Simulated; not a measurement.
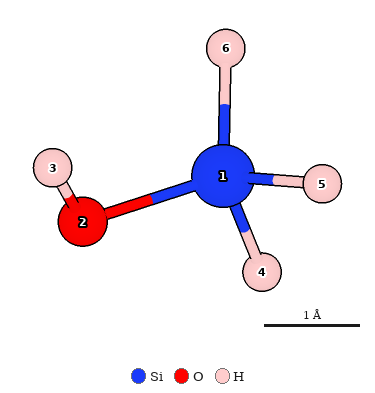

Figure 1. The input geometry (ball-and-stick view, seen at a tilt; atoms are numbered from 1 in the order of the input).

Run report: SiH4O, molecular dynamics (part 1 of 5)

The run: molecular dynamics of SiH4O. Method and program: RKS B3LYP-D4/def2-SVP.

It belongs to a series of runs on one base structure; here: dynamics from the last frame of an earlier run. Figures and captions count atoms from 1; the log counts them from 0 in places.

## Input file
```yaml
crystal:
  periodic: [false, false, false]
  atoms:
    - { symbol: Si, position_ang: [-0.026872, -0.032692, -0.001273] }
    - { symbol: O, position_ang: [-0.002356, -0.102309, 1.670798] }
    - { symbol: H, position_ang: [-0.923843, -0.08701, 2.090646] }
    - { symbol: H, position_ang: [1.402319, 0.080924, -0.476118] }
    - { symbol: H, position_ang: [-0.686837, 1.219439, -0.448156] }
    - { symbol: H, position_ang: [-0.633292, -1.205916, -0.691027] }
basis:
  gaussian: { orbitals: def2-SVP }
hamiltonian:
  xc: b3lyp
  dispersion: d4
md:
  timestep: 1.0
  n_steps: 150
  ensemble: nvt_langevin
  temperature: 300.0
  initial_velocities: maxwell_boltzmann
  seed: 356928
  friction: 0.05
  temperature_schedule:
    - { n_steps: 37, end_temperature: 300.0 }
    - { n_steps: 113, end_temperature: 10.0 }
```

Machine: 1 thread of Arm Neoverse V2, 24 GiB of memory available, shared host.

Launched with:
```bash
dft run input.yaml --threads 1 --pin off --max-ram 2048MiB --backend cpu --events-out ev --progress --plain --runs-dir out
```

## Output
```
Engine: dft, aarch64-unknown-linux-gnu
Functional definition: B3LYP
  parameter a0 = 0.2
  parameter ax = 0.72
  parameter ac = 0.81
  exchange = (1 - a0 - ax)*slater_x + ax*b88_x + a0*exact_x
  correlation = (1 - ac)*vwn_rpa_c + ac*lyp_c
532 factors; integrals over basis functions are off by at most 4.4e-4 eV
mean field evaluation 1: about -9983.0493 eV, gradient 4.7e1 eV
mean field evaluation 2: about -9973.5396 eV, gradient 8.5e1 eV
mean field evaluation 4: about -9986.9210 eV, gradient 8.8e-1 eV
mean field evaluation 8: about -9986.9245 eV, gradient 3.7e-3 eV
mean field -9986.92451252 eV, -367.0127064544 hartree, gradient 1.7e-5 eV, S^2 0.000000; 0 other end points of the search recorded, 0 dependent functions left out
the calculation of the forces begins
reference -9986.92471995 eV, -367.0127140775 hartree; 13, 13 occupied and 39, 39 virtual orbitals, 532 factors
md step     0: t =     0.00 fs  T =   250.0 K (target 300.0 K)  F+E_penalty+E_count = -9987.02895788 eV  E_kin = 0.193890 eV  (21 SCF iters)
these checks for a lower state are left out or cut short: starts, cluster_reference, orbital_swaps, neighbouring_geometries, increment
532 factors; integrals over basis functions are off by at most 4.4e-4 eV
mean field evaluation 16: about -9986.9589 eV, gradient 1.9e-2 eV
mean field -9986.95895036 eV, -367.0139720220 hartree, gradient 1.7e-5 eV, S^2 0.000000; 0 other end points of the search recorded, 0 dependent functions left out
the calculation of the forces begins
reference -9986.95915611 eV, -367.0139795829 hartree; 13, 13 occupied and 39, 39 virtual orbitals, 532 factors
md step     1: t =     1.00 fs  T =   237.5 K (target 300.0 K)  F+E_penalty+E_count = -9987.06338160 eV  E_kin = 0.184227 eV  (21 SCF iters, 3 dispersion substeps)
[... from here on the SCF iterations and repeated set-up lines of each step are left out, up to the last step ...]
md step     2: t =     2.00 fs  T =   197.7 K (target 300.0 K)  F+E_penalty+E_count = -9987.07355780 eV  E_kin = 0.153341 eV  (21 SCF iters, 3 dispersion substeps)
md step     3: t =     3.00 fs  T =   156.7 K (target 300.0 K)  F+E_penalty+E_count = -9987.04687111 eV  E_kin = 0.121496 eV  (21 SCF iters, 3 dispersion substeps)
md step     4: t =     4.00 fs  T =   130.1 K (target 300.0 K)  F+E_penalty+E_count = -9987.05211345 eV  E_kin = 0.100933 eV  (21 SCF iters, 3 dispersion substeps)
md step     5: t =     5.00 fs  T =   190.2 K (target 300.0 K)  F+E_penalty+E_count = -9987.07778569 eV  E_kin = 0.147504 eV  (22 SCF iters, 3 dispersion substeps)
md step     6: t =     6.00 fs  T =   221.3 K (target 300.0 K)  F+E_penalty+E_count = -9987.06720534 eV  E_kin = 0.171612 eV  (22 SCF iters, 3 dispersion substeps)
md step     7: t =     7.00 fs  T =   205.5 K (target 300.0 K)  F+E_penalty+E_count = -9987.03237020 eV  E_kin = 0.159407 eV  (22 SCF iters, 3 dispersion substeps)
md step     8: t =     8.00 fs  T =   172.8 K (target 300.0 K)  F+E_penalty+E_count = -9987.01771712 eV  E_kin = 0.134052 eV  (22 SCF iters, 3 dispersion substeps)
md step     9: t =     9.00 fs  T =   181.0 K (target 300.0 K)  F+E_penalty+E_count = -9987.03587444 eV  E_kin = 0.140358 eV  (21 SCF iters, 3 dispersion substeps)
md step    10: t =    10.00 fs  T =   199.2 K (target 300.0 K)  F+E_penalty+E_count = -9987.05090337 eV  E_kin = 0.154498 eV  (21 SCF iters, 3 dispersion substeps)
md step    11: t =    11.00 fs  T =   168.7 K (target 300.0 K)  F+E_penalty+E_count = -9987.02463228 eV  E_kin = 0.130834 eV  (21 SCF iters, 3 dispersion substeps)
md step    12: t =    12.00 fs  T =   112.1 K (target 300.0 K)  F+E_penalty+E_count = -9986.98210266 eV  E_kin = 0.086973 eV  (21 SCF iters, 3 dispersion substeps)
md step    13: t =    13.00 fs  T =   118.2 K (target 300.0 K)  F+E_penalty+E_count = -9986.98857109 eV  E_kin = 0.091681 eV  (21 SCF iters, 3 dispersion substeps)
md step    14: t =    14.00 fs  T =   159.2 K (target 300.0 K)  F+E_penalty+E_count = -9987.01450583 eV  E_kin = 0.123443 eV  (21 SCF iters, 3 dispersion substeps)
md step    15: t =    15.00 fs  T =   143.0 K (target 300.0 K)  F+E_penalty+E_count = -9987.01931109 eV  E_kin = 0.110917 eV  (21 SCF iters, 3 dispersion substeps)
md step    16: t =    16.00 fs  T =   134.6 K (target 300.0 K)  F+E_penalty+E_count = -9987.01456930 eV  E_kin = 0.104385 eV  (21 SCF iters, 3 dispersion substeps)
md step    17: t =    17.00 fs  T =   161.9 K (target 300.0 K)  F+E_penalty+E_count = -9987.03302549 eV  E_kin = 0.125536 eV  (21 SCF iters, 3 dispersion substeps)
md step    18: t =    18.00 fs  T =   195.9 K (target 300.0 K)  F+E_penalty+E_count = -9987.07117947 eV  E_kin = 0.151957 eV  (21 SCF iters, 3 dispersion substeps)
md step    19: t =    19.00 fs  T =   341.5 K (target 300.0 K)  F+E_penalty+E_count = -9987.07085429 eV  E_kin = 0.264864 eV  (22 SCF iters, 3 dispersion substeps)
md step    20: t =    20.00 fs  T =   266.8 K (target 300.0 K)  F+E_penalty+E_count = -9987.00583546 eV  E_kin = 0.206897 eV  (22 SCF iters, 3 dispersion substeps)
md step    21: t =    21.00 fs  T =   211.9 K (target 300.0 K)  F+E_penalty+E_count = -9986.97766809 eV  E_kin = 0.164330 eV  (21 SCF iters, 3 dispersion substeps)
md step    22: t =    22.00 fs  T =   193.6 K (target 300.0 K)  F+E_penalty+E_count = -9986.98648546 eV  E_kin = 0.150139 eV  (22 SCF iters, 3 dispersion substeps)
md step    23: t =    23.00 fs  T =   222.7 K (target 300.0 K)  F+E_penalty+E_count = -9986.97266749 eV  E_kin = 0.172738 eV  (22 SCF iters, 3 dispersion substeps)
md step    24: t =    24.00 fs  T =   197.2 K (target 300.0 K)  F+E_penalty+E_count = -9986.93147397 eV  E_kin = 0.152976 eV  (22 SCF iters, 3 dispersion substeps)
md step    25: t =    25.00 fs  T =   182.9 K (target 300.0 K)  F+E_penalty+E_count = -9986.91590995 eV  E_kin = 0.141886 eV  (21 SCF iters, 3 dispersion substeps)
md step    26: t =    26.00 fs  T =   210.1 K (target 300.0 K)  F+E_penalty+E_count = -9986.94846489 eV  E_kin = 0.162973 eV  (21 SCF iters, 3 dispersion substeps)
md step    27: t =    27.00 fs  T =   345.9 K (target 300.0 K)  F+E_penalty+E_count = -9987.00023242 eV  E_kin = 0.268248 eV  (22 SCF iters, 3 dispersion substeps)
md step    28: t =    28.00 fs  T =   287.0 K (target 300.0 K)  F+E_penalty+E_count = -9986.98857182 eV  E_kin = 0.222613 eV  (21 SCF iters, 3 dispersion substeps)
md step    29: t =    29.00 fs  T =   264.5 K (target 300.0 K)  F+E_penalty+E_count = -9986.92299413 eV  E_kin = 0.205163 eV  (21 SCF iters, 3 dispersion substeps)
md step    30: t =    30.00 fs  T =   232.4 K (target 300.0 K)  F+E_penalty+E_count = -9986.92579453 eV  E_kin = 0.180226 eV  (22 SCF iters, 3 dispersion substeps)
md step    31: t =    31.00 fs  T =   280.9 K (target 300.0 K)  F+E_penalty+E_count = -9986.96572355 eV  E_kin = 0.217828 eV  (22 SCF iters, 3 dispersion substeps)
md step    32: t =    32.00 fs  T =   302.4 K (target 300.0 K)  F+E_penalty+E_count = -9986.95592771 eV  E_kin = 0.234506 eV  (22 SCF iters, 3 dispersion substeps)
md step    33: t =    33.00 fs  T =   248.6 K (target 300.0 K)  F+E_penalty+E_count = -9986.93287827 eV  E_kin = 0.192823 eV  (22 SCF iters, 3 dispersion substeps)
md step    34: t =    34.00 fs  T =   241.8 K (target 300.0 K)  F+E_penalty+E_count = -9986.93922516 eV  E_kin = 0.187502 eV  (21 SCF iters, 3 dispersion substeps)
md step    35: t =    35.00 fs  T =   269.8 K (target 300.0 K)  F+E_penalty+E_count = -9986.95433237 eV  E_kin = 0.209231 eV  (21 SCF iters, 3 dispersion substeps)
md step    36: t =    36.00 fs  T =   210.8 K (target 300.0 K)  F+E_penalty+E_count = -9986.95244654 eV  E_kin = 0.163524 eV  (22 SCF iters, 3 dispersion substeps)
md step    37: t =    37.00 fs  T =   142.1 K (target 300.0 K)  F+E_penalty+E_count = -9986.95107268 eV  E_kin = 0.110233 eV  (21 SCF iters, 3 dispersion substeps)
md step    38: t =    38.00 fs  T =   143.8 K (target 298.7 K)  F+E_penalty+E_count = -9986.96203522 eV  E_kin = 0.111558 eV  (21 SCF iters, 3 dispersion substeps)
md step    39: t =    39.00 fs  T =   124.9 K (target 296.2 K)  F+E_penalty+E_count = -9986.98209049 eV  E_kin = 0.096901 eV  (21 SCF iters, 3 dispersion substeps)
md step    40: t =    40.00 fs  T =   151.5 K (target 293.6 K)  F+E_penalty+E_count = -9987.00389216 eV  E_kin = 0.117491 eV  (22 SCF iters, 3 dispersion substeps)
md step    41: t =    41.00 fs  T =   227.8 K (target 291.0 K)  F+E_penalty+E_count = -9987.02444473 eV  E_kin = 0.176679 eV  (21 SCF iters, 3 dispersion substeps)
md step    42: t =    42.00 fs  T =   222.6 K (target 288.5 K)  F+E_penalty+E_count = -9987.03019319 eV  E_kin = 0.172647 eV  (21 SCF iters, 3 dispersion substeps)
md step    43: t =    43.00 fs  T =   244.7 K (target 285.9 K)  F+E_penalty+E_count = -9987.03637664 eV  E_kin = 0.189791 eV  (21 SCF iters, 3 dispersion substeps)
md step    44: t =    44.00 fs  T =   257.5 K (target 283.3 K)  F+E_penalty+E_count = -9987.04995688 eV  E_kin = 0.199682 eV  (22 SCF iters, 3 dispersion substeps)
md step    45: t =    45.00 fs  T =   321.2 K (target 280.8 K)  F+E_penalty+E_count = -9987.04643836 eV  E_kin = 0.249145 eV  (22 SCF iters, 3 dispersion substeps)
md step    46: t =    46.00 fs  T =   265.4 K (target 278.2 K)  F+E_penalty+E_count = -9987.01444989 eV  E_kin = 0.205806 eV  (22 SCF iters, 3 dispersion substeps)
md step    47: t =    47.00 fs  T =   233.1 K (target 275.6 K)  F+E_penalty+E_count = -9986.98598097 eV  E_kin = 0.180805 eV  (22 SCF iters, 3 dispersion substeps)
md step    48: t =    48.00 fs  T =   223.9 K (target 273.1 K)  F+E_penalty+E_count = -9986.98915643 eV  E_kin = 0.173655 eV  (21 SCF iters, 3 dispersion substeps)
md step    49: t =    49.00 fs  T =   224.4 K (target 270.5 K)  F+E_penalty+E_count = -9987.00816503 eV  E_kin = 0.174005 eV  (22 SCF iters, 3 dispersion substeps)
md step    50: t =    50.00 fs  T =   267.5 K (target 267.9 K)  F+E_penalty+E_count = -9987.01523849 eV  E_kin = 0.207454 eV  (22 SCF iters, 3 dispersion substeps)
md step    51: t =    51.00 fs  T =   271.4 K (target 265.4 K)  F+E_penalty+E_count = -9986.99304336 eV  E_kin = 0.210507 eV  (22 SCF iters, 3 dispersion substeps)
md step    52: t =    52.00 fs  T =   194.3 K (target 262.8 K)  F+E_penalty+E_count = -9986.96119031 eV  E_kin = 0.150675 eV  (22 SCF iters, 3 dispersion substeps)
md step    53: t =    53.00 fs  T =   151.8 K (target 260.2 K)  F+E_penalty+E_count = -9986.93870795 eV  E_kin = 0.117749 eV  (22 SCF iters, 3 dispersion substeps)
md step    54: t =    54.00 fs  T =   121.1 K (target 257.7 K)  F+E_penalty+E_count = -9986.93159309 eV  E_kin = 0.093918 eV  (22 SCF iters, 3 dispersion substeps)
md step    55: t =    55.00 fs  T =   194.2 K (target 255.1 K)  F+E_penalty+E_count = -9986.95258115 eV  E_kin = 0.150581 eV  (22 SCF iters, 3 dispersion substeps)
md step    56: t =    56.00 fs  T =   209.2 K (target 252.5 K)  F+E_penalty+E_count = -9986.99319644 eV  E_kin = 0.162276 eV  (22 SCF iters, 3 dispersion substeps)
md step    57: t =    57.00 fs  T =   303.7 K (target 250.0 K)  F+E_penalty+E_count = -9987.02926310 eV  E_kin = 0.235547 eV  (22 SCF iters, 3 dispersion substeps)
md step    58: t =    58.00 fs  T =   280.1 K (target 247.4 K)  F+E_penalty+E_count = -9987.03212398 eV  E_kin = 0.217221 eV  (22 SCF iters, 3 dispersion substeps)
md step    59: t =    59.00 fs  T =   196.1 K (target 244.8 K)  F+E_penalty+E_count = -9987.01145387 eV  E_kin = 0.152053 eV  (22 SCF iters, 3 dispersion substeps)
md step    60: t =    60.00 fs  T =   150.5 K (target 242.3 K)  F+E_penalty+E_count = -9986.99531209 eV  E_kin = 0.116687 eV  (21 SCF iters, 3 dispersion substeps)
md step    61: t =    61.00 fs  T =   186.9 K (target 239.7 K)  F+E_penalty+E_count = -9986.99036320 eV  E_kin = 0.144975 eV  (21 SCF iters, 3 dispersion substeps)
md step    62: t =    62.00 fs  T =   274.0 K (target 237.1 K)  F+E_penalty+E_count = -9986.99076404 eV  E_kin = 0.212477 eV  (21 SCF iters, 3 dispersion substeps)
md step    63: t =    63.00 fs  T =   320.6 K (target 234.6 K)  F+E_penalty+E_count = -9986.99793794 eV  E_kin = 0.248664 eV  (21 SCF iters, 3 dispersion substeps)
md step    64: t =    64.00 fs  T =   346.3 K (target 232.0 K)  F+E_penalty+E_count = -9986.99543018 eV  E_kin = 0.268614 eV  (21 SCF iters, 3 dispersion substeps)
md step    65: t =    65.00 fs  T =   338.2 K (target 229.4 K)  F+E_penalty+E_count = -9986.97685832 eV  E_kin = 0.262273 eV  (21 SCF iters, 3 dispersion substeps)
md step    66: t =    66.00 fs  T =   302.1 K (target 226.9 K)  F+E_penalty+E_count = -9986.94724490 eV  E_kin = 0.234290 eV  (21 SCF iters, 3 dispersion substeps)
md step    67: t =    67.00 fs  T =   243.4 K (target 224.3 K)  F+E_penalty+E_count = -9986.91417406 eV  E_kin = 0.188790 eV  (21 SCF iters, 3 dispersion substeps)
md step    68: t =    68.00 fs  T =   210.1 K (target 221.7 K)  F+E_penalty+E_count = -9986.88989164 eV  E_kin = 0.162982 eV  (21 SCF iters, 3 dispersion substeps)
md step    69: t =    69.00 fs  T =   179.3 K (target 219.2 K)  F+E_penalty+E_count = -9986.87876117 eV  E_kin = 0.139024 eV  (21 SCF iters, 3 dispersion substeps)
md step    70: t =    70.00 fs  T =   185.4 K (target 216.6 K)  F+E_penalty+E_count = -9986.87859491 eV  E_kin = 0.143761 eV  (21 SCF iters, 3 dispersion substeps)
md step    71: t =    71.00 fs  T =   175.5 K (target 214.0 K)  F+E_penalty+E_count = -9986.87293420 eV  E_kin = 0.136098 eV  (21 SCF iters, 3 dispersion substeps)
md step    72: t =    72.00 fs  T =   176.5 K (target 211.5 K)  F+E_penalty+E_count = -9986.86851805 eV  E_kin = 0.136868 eV  (21 SCF iters, 3 dispersion substeps)
md step    73: t =    73.00 fs  T =   203.8 K (target 208.9 K)  F+E_penalty+E_count = -9986.87259914 eV  E_kin = 0.158025 eV  (21 SCF iters, 3 dispersion substeps)
md step    74: t =    74.00 fs  T =   232.6 K (target 206.3 K)  F+E_penalty+E_count = -9986.88638872 eV  E_kin = 0.180388 eV  (21 SCF iters, 3 dispersion substeps)
md step    75: t =    75.00 fs  T =   232.2 K (target 203.8 K)  F+E_penalty+E_count = -9986.90521501 eV  E_kin = 0.180102 eV  (21 SCF iters, 3 dispersion substeps)
md step    76: t =    76.00 fs  T =   279.9 K (target 201.2 K)  F+E_penalty+E_count = -9986.92457617 eV  E_kin = 0.217072 eV  (21 SCF iters, 3 dispersion substeps)
md step    77: t =    77.00 fs  T =   264.3 K (target 198.6 K)  F+E_penalty+E_count = -9986.94070596 eV  E_kin = 0.204967 eV  (21 SCF iters, 3 dispersion substeps)
md step    78: t =    78.00 fs  T =   254.0 K (target 196.1 K)  F+E_penalty+E_count = -9986.95847910 eV  E_kin = 0.196970 eV  (21 SCF iters, 3 dispersion substeps)
md step    79: t =    79.00 fs  T =   287.6 K (target 193.5 K)  F+E_penalty+E_count = -9986.97605944 eV  E_kin = 0.223017 eV  (21 SCF iters, 3 dispersion substeps)
md step    80: t =    80.00 fs  T =   298.5 K (target 190.9 K)  F+E_penalty+E_count = -9986.98927113 eV  E_kin = 0.231499 eV  (21 SCF iters, 3 dispersion substeps)
md step    81: t =    81.00 fs  T =   288.9 K (target 188.4 K)  F+E_penalty+E_count = -9986.99428848 eV  E_kin = 0.224068 eV  (22 SCF iters, 3 dispersion substeps)
md step    82: t =    82.00 fs  T =   284.9 K (target 185.8 K)  F+E_penalty+E_count = -9986.99217405 eV  E_kin = 0.220943 eV  (21 SCF iters, 3 dispersion substeps)
md step    83: t =    83.00 fs  T =   254.7 K (target 183.2 K)  F+E_penalty+E_count = -9986.99108146 eV  E_kin = 0.197549 eV  (21 SCF iters, 3 dispersion substeps)
md step    84: t =    84.00 fs  T =   201.3 K (target 180.7 K)  F+E_penalty+E_count = -9986.99583287 eV  E_kin = 0.156099 eV  (21 SCF iters, 3 dispersion substeps)
md step    85: t =    85.00 fs  T =   225.5 K (target 178.1 K)  F+E_penalty+E_count = -9987.00811352 eV  E_kin = 0.174858 eV  (22 SCF iters, 3 dispersion substeps)
md step    86: t =    86.00 fs  T =   218.5 K (target 175.5 K)  F+E_penalty+E_count = -9987.01660770 eV  E_kin = 0.169457 eV  (22 SCF iters, 3 dispersion substeps)
md step    87: t =    87.00 fs  T =   229.6 K (target 173.0 K)  F+E_penalty+E_count = -9987.01431692 eV  E_kin = 0.178073 eV  (22 SCF iters, 3 dispersion substeps)
md step    88: t =    88.00 fs  T =   208.6 K (target 170.4 K)  F+E_penalty+E_count = -9986.99534775 eV  E_kin = 0.161769 eV  (22 SCF iters, 3 dispersion substeps)
md step    89: t =    89.00 fs  T =   152.2 K (target 167.8 K)  F+E_penalty+E_count = -9986.96933846 eV  E_kin = 0.118030 eV  (22 SCF iters, 3 dispersion substeps)
md step    90: t =    90.00 fs  T =   152.9 K (target 165.3 K)  F+E_penalty+E_count = -9986.96025507 eV  E_kin = 0.118560 eV  (22 SCF iters, 3 dispersion substeps)
md step    91: t =    91.00 fs  T =   197.7 K (target 162.7 K)  F+E_penalty+E_count = -9986.97412284 eV  E_kin = 0.153300 eV  (22 SCF iters, 3 dispersion substeps)
md step    92: t =    92.00 fs  T =   291.6 K (target 160.1 K)  F+E_penalty+E_count = -9986.99756911 eV  E_kin = 0.226148 eV  (22 SCF iters, 3 dispersion substeps)
md step    93: t =    93.00 fs  T =   276.9 K (target 157.6 K)  F+E_penalty+E_count = -9987.02172560 eV  E_kin = 0.214724 eV  (22 SCF iters, 3 dispersion substeps)
md step    94: t =    94.00 fs  T =   261.2 K (target 155.0 K)  F+E_penalty+E_count = -9987.04281423 eV  E_kin = 0.202605 eV  (21 SCF iters, 3 dispersion substeps)
md step    95: t =    95.00 fs  T =   281.9 K (target 152.4 K)  F+E_penalty+E_count = -9987.05165908 eV  E_kin = 0.218613 eV  (22 SCF iters, 3 dispersion substeps)
md step    96: t =    96.00 fs  T =   287.5 K (target 149.9 K)  F+E_penalty+E_count = -9987.05018877 eV  E_kin = 0.223001 eV  (22 SCF iters, 3 dispersion substeps)
md step    97: t =    97.00 fs  T =   343.2 K (target 147.3 K)  F+E_penalty+E_count = -9987.04098357 eV  E_kin = 0.266176 eV  (22 SCF iters, 3 dispersion substeps)
md step    98: t =    98.00 fs  T =   316.8 K (target 144.7 K)  F+E_penalty+E_count = -9987.02841132 eV  E_kin = 0.245724 eV  (21 SCF iters, 3 dispersion substeps)
md step    99: t =    99.00 fs  T =   214.3 K (target 142.2 K)  F+E_penalty+E_count = -9987.01951227 eV  E_kin = 0.166177 eV  (22 SCF iters, 3 dispersion substeps)
```

Time and hardware: the B3LYP-D4/def2-SVP dynamics run behind this (6 atoms in its input) needed 2 min of wall time on one thread of Arm Neoverse V2. The machine was shared, so the time is rough. The program was a development build.
